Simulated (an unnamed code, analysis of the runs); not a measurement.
# Scatterers in a linear C chain, part 3 of 3

Aim: how strongly do single defects scatter electrons in this chain?

unnamed code; DFT PBE, plane waves, PAW; relaxation of a chain's period (the session's first sound run).

So far, conductance of the junction (G₀): step 5 (the open system, defect one C replaced by Cu) 0.374.

### 7. Transmission, defect one atom moved sideways, not relaxed

This step: DFT PBE, plane waves, PAW; transmission of a junction in a chain (unnamed code).

System of this step: linear C chain, one atom moved sideways, not relaxed. The cell holds 16 atoms: 16 C. Its edges and angles: a = 7.500 Å, b = 7.500 Å, c = 20.520 Å, α = 90.0°, β = 90.0°, γ = 90.0°. Regions: held atoms, 8 atoms (8 C); free atoms, 8 atoms (8 C). Vacuum lies along a and b. The structure's axis is c.

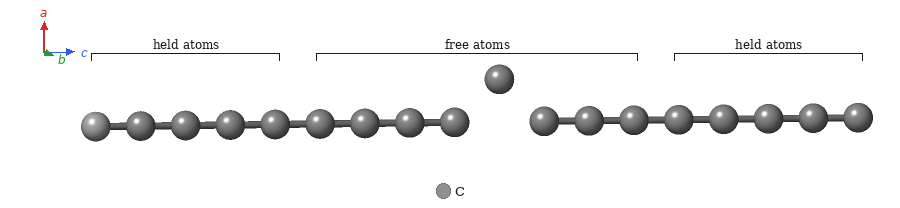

The cell of this step (carbon grey). Some periodic images of atoms are drawn too.

The transmission is computed for this geometry in the same way.

Contents of input.yaml:

```yaml
crystal:
  lattice:
    - [7.5, 0.0, 0.0]
    - [0.0, 7.5, 0.0]
    - [0.0, 0.0, 20.5202488107]
  atoms:
    - { symbol: C, position: [0.5, 0.5, 0.0] }
    - { symbol: C, position: [0.5, 0.5, 0.0625] }
    - { symbol: C, position: [0.5, 0.5, 0.125] }
    - { symbol: C, position: [0.5, 0.5, 0.1875] }
    - { symbol: C, position: [0.5, 0.5, 0.25] }
    - { symbol: C, position: [0.5, 0.5, 0.3125] }
    - { symbol: C, position: [0.5, 0.5, 0.375] }
    - { symbol: C, position: [0.5, 0.5, 0.4375] }
    - { symbol: C, position: [0.66, 0.5, 0.5] }
    - { symbol: C, position: [0.5, 0.5, 0.5625] }
    - { symbol: C, position: [0.5, 0.5, 0.625] }
    - { symbol: C, position: [0.5, 0.5, 0.6875] }
    - { symbol: C, position: [0.5, 0.5, 0.75] }
    - { symbol: C, position: [0.5, 0.5, 0.8125] }
    - { symbol: C, position: [0.5, 0.5, 0.875] }
    - { symbol: C, position: [0.5, 0.5, 0.9375] }
kpoints:
  mp_grid: { grid: [1, 1, 6] }
scf:
  occupations: { method: fermi_dirac, width: 0.05 }
hamiltonian:
  xc: pbe
output:
  transmission:
    e_range: [-2, 2]
    de: 0.035
    kmesh: [1, 1]
    reduced_basis: true
    leads: [[15, 0]]
  dos: { projected: true, e_range: [-4, 3] }
  write_potential: true
  write_density: true
  volumetric_format: npy
```

Started as:

```
$ dft run input.yaml --threads 4 --pin off --max-ram 8192MiB --backend cpu --events-out ev --progress --plain --runs-dir out
```

Numbers of over 12 decimals in the logs are rounded to 6 here.

The log of the run:

```text
[...]
Crystal: 16 atoms, lattice volume = 1154.264 Å³
Basis set: ecut = 420 eV, 22613 PW (Γ)
Bands: 48, of which v1, the nominal top of the filled ones, is band 32 counted from 1 (31 counted from 0)
Symmetry: 4 space group operations
[...]
k-points: 4 of 6
[...]
SCF iter   1: F=—  HF=-3993.561360 eV  |F-HF|=—  |Δ(HF+E_count)|=         —  Δρ=4.42e-3  dr2=4.55e-1  ethr=1.77e-3  ⟨swp⟩=13.8  Hψ=1323  notcnv=0  defer=13
[...]
SCF iter  10: F=-3993.533677 eV  HF=-3993.533677 eV  |F-HF|=1.52e-8  |Δ(HF+E_count)|=   6.31e-8  Δρ=1.22e-6  dr2=3.41e-8  ethr=1.56e-10  ⟨swp⟩=21.5  Hψ=1115  notcnv=0
SCF 1 converged in 10 iterations: F = -3993.533677 eV  dr2 = 3.41e-8
[...]
transmission: 26 of 156 steps passed
transmission: 52 of 156 steps passed
[...]
transmission: 156 of 156 steps passed
[...]
SCF converged after 10 iterations
Free energy (F): -3993.533677 eV
[...]
Internal energy: -3993.477619 eV  (E = F + TS)
E sigma→0 (E₀):  -3993.505648 eV
Entropy (-TS):   -0.056058 eV (-3.504 meV/atom)
Fermi energy:    -3.963156 eV
[...]
--- Band table (eV) ---
  k-point 0: bands = [... 28 lower, -5.9266, -5.5005, -4.8116, -3.9594, -3.7527, -3.6474, -2.6582, -1.6986, ... 12 higher]
  k-point 1: bands = [... 28 lower, -5.8886, -5.3795, -4.8541, -4.0633, -3.9166, -3.3268, -2.6826, -1.8380, ... 12 higher]
  k-point 2: bands = [... 28 lower, -5.8150, -5.1385, -4.9365, -4.3941, -3.8345, -2.9660, -2.7340, -2.1292, ... 12 higher]
  k-point 3: bands = [... 28 lower, -5.7780, -4.9778, -4.9618, -4.5962, -3.7941, -2.7614, -2.7280, -2.3513, ... 12 higher]
--- Transmission ---
  basis      : 497 plane waves across, 26 finite elements along
  points     : 1, standing for a mesh of 1 x 1
[...]
filled         : 62.4 meV over the level at which it is neutral
    channels       : 2.000000e0 a spin
[...]
junction   : crystal 0 to crystal 0, 0.11 to 19.35 Å
    transmission   : 9.889848e-1 a spin
[...]
conductance    : 1.3632e14 S/m² at 300 K (1.3633e14 on every other energy)
[...]
resistance     : 3.7059e-3 Ω µm² beyond half of each lead's own
```

The job ended after 20 s (4 threads of Arm Neoverse V1, shared host; peak memory 1.2 GiB).

Numbers from this step:

| Quantity | Value |
| --- | --- |
| energy at zero smearing | -3993.5056 eV |
| transmission at the energy nearest the Fermi level, one spin | 0.9890 |
| step of the lead's Hamiltonian | 13.3 meV |
| conductance of the junction | 0.9897 G₀ |

Transmission, one spin against energy, zero at the Fermi level:

```tsv
energy (eV)	transmission, one spin
-2.0000	0.386
-1.7550	0.453
-1.5100	0.537
-1.2650	0.629
-0.9850	0.733
-0.7400	0.814
-0.4950	0.884
-0.2500	0.941
-0.0050	0.989
0.2400	1.02
0.4850	1.04
0.7650	1.02
1.0100	0.955
1.2550	0.855
1.5000	0.735
1.7450	0.612
```

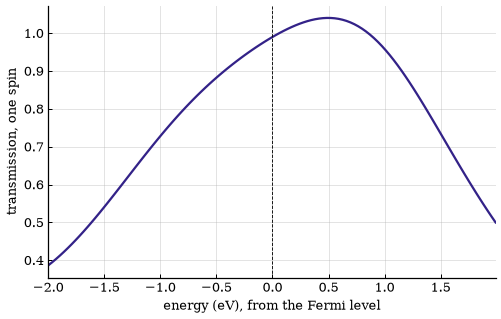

Transmission, one spin against energy.

The open channels of the lead, one spin stays at 2 for energy from -2 to 1.99 eV.

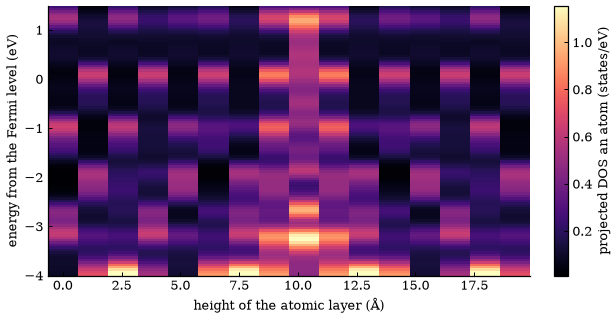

Projected DOS an atom over height of the atomic layer and energy from the Fermi level. Layers: C C C C C C C C C C C C C C C C (hydrogen named only where alone); broadened by a Gaussian of 0.15 eV, since few k-points sample the long cell.

The conductance is 0.990 G₀, with 2 channels a spin open in the lead. The lead's Hamiltonian steps by 13.3 meV, which the program lets pass, though it counts in the error estimate.

### 8. Landauer integrals

This step: Landauer integrals over the computed T(E), interpolated linearly between its energies (analysis of the runs above).

Numbers from this step:

* conductance at 300 K, interpolated from T(E): 0.9896 G₀
* thermopower at 300 K: -1.271 μV/K
* Lorenz number over L0: 0.9986

T(E) held rigid; rough near sharp steps of T(E). The conductance at 300 K by shift of the leads' level:

```tsv
shift of the leads' level (eV)	conductance at 300 K (G₀)
-1.50	0.541
-1.25	0.635
-1.00	0.728
-0.75	0.811
-0.50	0.882
-0.25	0.941
0.00	0.990
0.25	1.03
0.50	1.04
0.75	1.02
1.00	0.957
1.25	0.857
1.50	0.735
```

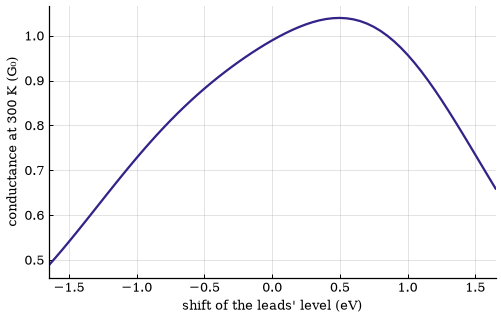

Conductance at 300 K against shift of the leads' level.

T(E) held rigid; rough near sharp steps of T(E). Table of thermopower at 300 K by shift of the leads' level:

```tsv
shift of the leads' level (eV)	thermopower at 300 K (μV/K)
-1.6	-5.07
-1.4	-4.77
-1.2	-4.23
-1.0	-3.58
-0.8	-2.94
-0.6	-2.38
-0.4	-1.94
-0.2	-1.59
0.0	-1.27
0.2	-0.886
0.4	-0.337
0.6	0.438
0.8	1.43
1.0	2.55
1.2	3.66
1.4	4.63
1.6	5.38
```

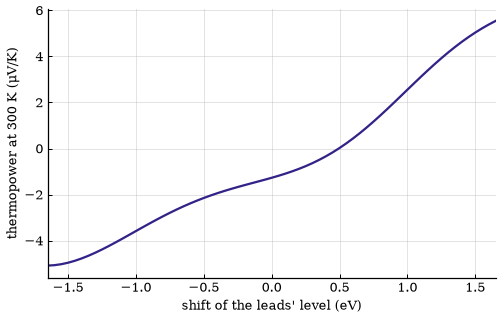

Thermopower at 300 K against shift of the leads' level.

The two levels move by half the bias each and T(E) is held rigid. Current from the zero-bias T(E) against bias:

```tsv
bias (V)	current from the zero-bias T(E) (μA)
0.000	0
0.100	7.67
0.200	15.3
0.300	23.0
0.400	30.6
0.500	38.3
0.600	45.9
0.700	53.4
0.800	61.0
0.900	68.5
1.000	76.0
1.100	83.4
1.200	90.8
1.300	98.0
1.400	105
1.500	112
1.600	119
1.700	126
1.800	133
1.900	140
2.000	147
```

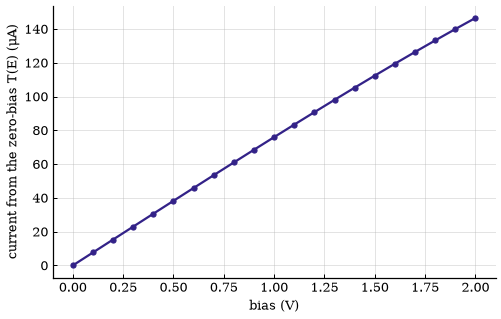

Current from the zero-bias T(E) against bias.

The thermopower is -1.27 μV/K. The Lorenz ratio is 1.00, where the Wiedemann-Franz law gives 1. Moving the level by up to 0.1 eV either way gives -1.4 to -1.1 μV/K.

### 9. A varied input: output.transmission.reduced_basis = false

This step: DFT PBE, plane waves, PAW; transmission of a junction in a chain; changed: output.transmission.reduced_basis = false (unnamed code).

System of this step: linear C chain, one C replaced by Cu. The cell holds 16 atoms: 15 C and 1 Cu. Its edges and angles: a = 7.500 Å, b = 7.500 Å, c = 21.528 Å, α = 90.0°, β = 90.0°, γ = 90.0°. Regions: held atoms, 7 atoms (7 C); free atoms, 9 atoms (8 C and 1 Cu). Vacuum lies along a and b. The structure's axis is c.

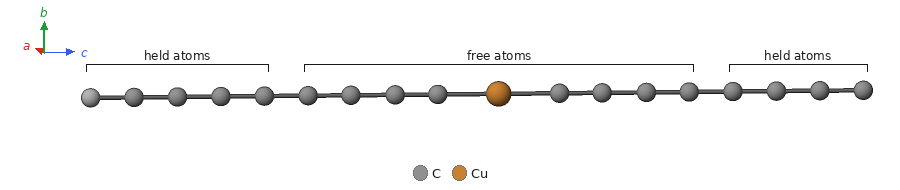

The cell of this step (carbon grey, copper orange). Some periodic images of atoms are drawn too.

The atoms of the transmission run (one C replaced by Cu) are kept and the input is varied, to see whether the result depends on it. The ELF is not written this time.

Contents of input.yaml:

```yaml
crystal:
  lattice:
    - [7.5, 0.0, 0.0]
    - [0.0, 7.5, 0.0]
    - [0.0, 0.0, 21.5282488107]
  atoms:
    - { symbol: C, position: [0.5, 0.5, 0.0] }
    - { symbol: C, position: [0.5, 0.5, 0.059573612] }
    - { symbol: C, position: [0.5, 0.5, 0.119147225] }
    - { symbol: C, position: [0.5, 0.5, 0.178720837] }
    - { symbol: C, position: [0.5, 0.5, 0.238728872] }
    - { symbol: C, position: [0.5, 0.5, 0.2973334092] }
    - { symbol: C, position: [0.5, 0.5, 0.3581019276] }
    - { symbol: C, position: [0.5, 0.5, 0.4165292513] }
    - { symbol: Cu, position: [0.5, 0.5, 0.5] }
    - { symbol: C, position: [0.5, 0.5, 0.5834707487] }
    - { symbol: C, position: [0.5, 0.5, 0.6418980724] }
    - { symbol: C, position: [0.5, 0.5, 0.7026665908] }
    - { symbol: C, position: [0.5, 0.5, 0.761271128] }
    - { symbol: C, position: [0.5, 0.5, 0.821279163] }
    - { symbol: C, position: [0.5, 0.5, 0.880852775] }
    - { symbol: C, position: [0.5, 0.5, 0.940426388] }
kpoints:
  mp_grid: { grid: [1, 1, 6] }
scf:
  occupations: { method: fermi_dirac, width: 0.05 }
hamiltonian:
  xc: pbe
output:
  transmission:
    e_range: [-2, 2]
    de: 0.035
    kmesh: [1, 1]
    reduced_basis: false
    leads: [[15, 0]]
  dos: { projected: true, e_range: [-4, 3] }
  write_potential: true
  write_density: true
  volumetric_format: npy
```

The log of the run:

```text
[...]
Crystal: 16 atoms, lattice volume = 1210.964 Å³
Basis set: ecut = 420 eV, 23647 PW (Γ)
Bands: 56, of which v1, the nominal top of the filled ones, is band 40 counted from 1 (39 counted from 0)
Symmetry: 16 space group operations
[...]
k-points: 4 of 6
[...]
SCF iter   1: F=—  HF=-10372.131744 eV  |F-HF|=—  |Δ(HF+E_count)|=         —  Δρ=4.32e-3  dr2=5.16e-1  ethr=1.77e-3  ⟨swp⟩=7.0  Hψ=1144  notcnv=0  defer=18
[...]
SCF iter  13: F=-10372.097972 eV  HF=-10372.097972 eV  |F-HF|=1.16e-8  |Δ(HF+E_count)|=   7.35e-9  Δρ=1.19e-6  dr2=2.65e-8  ethr=1.27e-10  ⟨swp⟩=23.0  Hψ=1525  notcnv=0
SCF 1 converged in 13 iterations: F = -10372.097972 eV  dr2 = 2.65e-8
[...]
transmission: 6 of 32 steps passed
transmission: 10 of 32 steps passed
[...]
transmission: 32 of 32 steps passed
[...]
SCF converged after 13 iterations
Free energy (F): -10372.097972 eV
[...]
Internal energy: -10372.031276 eV  (E = F + TS)
E sigma→0 (E₀):  -10372.064624 eV
Entropy (-TS):   -0.066696 eV (-4.168 meV/atom)
Fermi energy:    -3.789853 eV
[...]
--- Band table (eV) ---
  k-point 0: bands = [... 36 lower, -5.1951, -5.0233, -5.0233, -3.4990, -3.4990, -2.4235, -2.4235, -0.5109, ... 12 higher]
  k-point 1: bands = [... 36 lower, -5.1951, -4.9025, -4.9025, -3.5852, -3.5852, -2.3323, -2.3323, -0.6643, ... 12 higher]
  k-point 2: bands = [... 36 lower, -5.1951, -4.7044, -4.7044, -3.7572, -3.7572, -2.1498, -2.1498, -0.9144, ... 12 higher]
  k-point 3: bands = [... 36 lower, -5.1951, -4.6030, -4.6030, -3.8529, -3.8529, -2.0495, -2.0495, -1.0368, ... 12 higher]
--- Transmission ---
  basis      : 497 plane waves across, 32 finite elements along
  points     : 1, standing for a mesh of 1 x 1
[...]
filled         : 138.5 meV over the level at which it is neutral
    channels       : 2.000000e0 a spin
[...]
junction   : crystal 0 to crystal 0, 0.11 to 20.36 Å
    transmission   : 3.745364e-1 a spin
    conductance    : 5.1472e13 S/m² at 300 K (5.1455e13 on every other energy)
[...]
resistance     : 1.5798e-2 Ω µm² beyond half of each lead's own
```

Run time: 4.5 min. Hardware: 4 threads; peak memory 3 GiB; 18 min of CPU time.

This step gave:

```yaml
energy_at_zero_smearing: -10372.0646 eV
transmission_at_the_energy_nearest_the_fermi_level_one_spin: 0.3745
step_of_the_lead_s_hamiltonian: 26.3 meV
conductance_of_the_junction: 0.3737 G₀
```

Transmission, one spin against energy, zero at the Fermi level:

```tsv
energy (eV)	transmission, one spin
-2.000	1.38
-1.790	1.18
-1.615	1.05
-1.405	0.918
-1.195	0.811
-0.985	0.717
-0.810	0.643
-0.600	0.560
-0.390	0.485
-0.215	0.430
-0.005	0.375
0.205	0.331
0.415	0.300
0.590	0.282
0.800	0.269
1.010	0.264
1.185	0.267
1.395	0.277
1.605	0.296
1.815	0.322
```

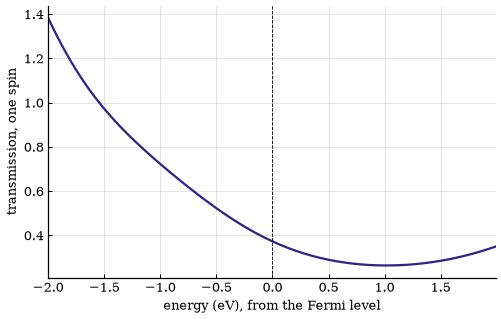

Transmission, one spin against energy.

The open channels of the lead, one spin stays at 2 for energy from -2 to 1.99 eV.

It took 4.5 min against 22 s for the run it varies, and the conductance is 0.374 G₀ against 0.374 G₀.

The transmission at the energy nearest the Fermi level, one spin, channels at the energy nearest the Fermi level, one spin, step of the lead's Hamiltonian and conductance of the junction stay within 0.2 % plus 0.001 of the run it varies.

### 10. What came out

| Quantity | Value |
| --- | --- |
| conductance of the perfect wire | 2.00 G₀ |
| conductance, one C replaced by Cu | 0.374 G₀ |
| thermopower, one C replaced by Cu | 4.57 μV/K |
| conductance, one atom moved sideways, not relaxed | 0.990 G₀ |
| thermopower, one atom moved sideways, not relaxed | -1.27 μV/K |

**Reading.** The lowest conductance comes with one C replaced by Cu (0.374 G₀) and the highest with one atom moved sideways, not relaxed (0.990 G₀). With one C replaced by Cu, 19 % of the conductance of that run's own lead (2.00 G₀) is left, so it blocks most of the current. With one atom moved sideways, not relaxed, 49 % of the conductance of that run's own lead (2.00 G₀) is left. Transport is coherent and elastic here: the atoms are frozen, so scattering by vibrations plays no part. The free region is short: held atoms still bear up to 0.9 eV/Å after a relaxation. In 2 runs the program finds the step of the lead's Hamiltonian too large, so longer leads may change the transmission. A cell with an odd number of electrons ran without spin; a level of the scatterer near the Fermi level could split if spin were allowed. The lead's cell of one atom keeps the chain straight and evenly spaced; a zigzag or dimerised form may lie lower.

[Logs are printed without paths, hosts, clocks, repeated set-up lines and the standing remarks that a program may print on its own settings, such as how far it seeks lower states.]

[Hosts, paths, dates, database ids (printed as entryN), source tags and the programs' standing remarks are cut or masked in the printed files.]
